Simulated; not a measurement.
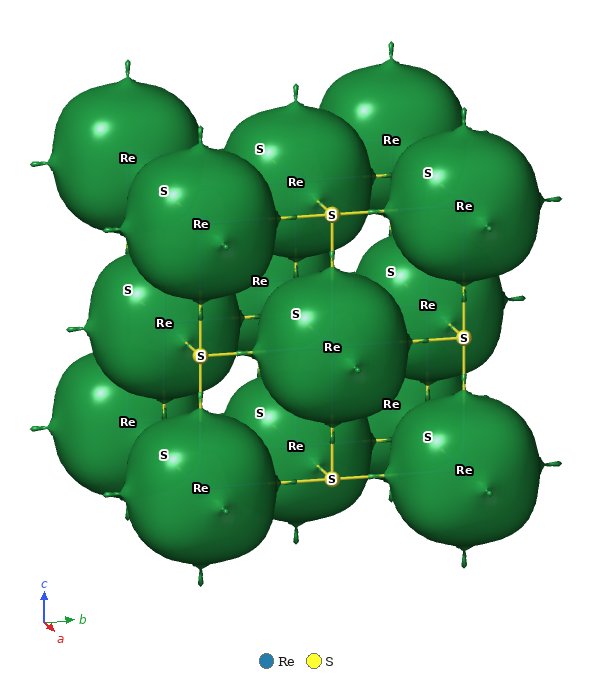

Figure 1: ReS. Isosurfaces of the spin density (up minus down) at +0.03 (green) and −0.03 e/Å³ (red), seen slightly off an axis. Sticks mark near contacts.

Space group Fm-3m; started from the rock salt prototype, which need not be the ambient phase; spin-polarised.

All numbers below come from DFT r2SCAN, scalar-relativistic, plane waves, PAW.

In a PAW calculation such maps are meaningful between the atoms, not at the nuclei.

Q: Where is the spin, and how is it ordered?

A: The largest spin moments sit on Re: +1.5 μB (×4) in one cell of 8 atoms, with smaller moments on other sites: S (up to +0.07 μB): parallel main moments, as the calculation's own cell holds one site of this kind. The cell of the calculation (2 atoms) carries 2.0 μB of net spin moment. Only one sign reaches the isovalue.

Timing: the r2SCAN cell relaxation behind this (2 atoms in its input) took 42 s of wall time on one thread of virtual AMD Turin (Zen 5), with a peak memory of 0.54 GiB. The host was shared with other jobs. The program was a development build.
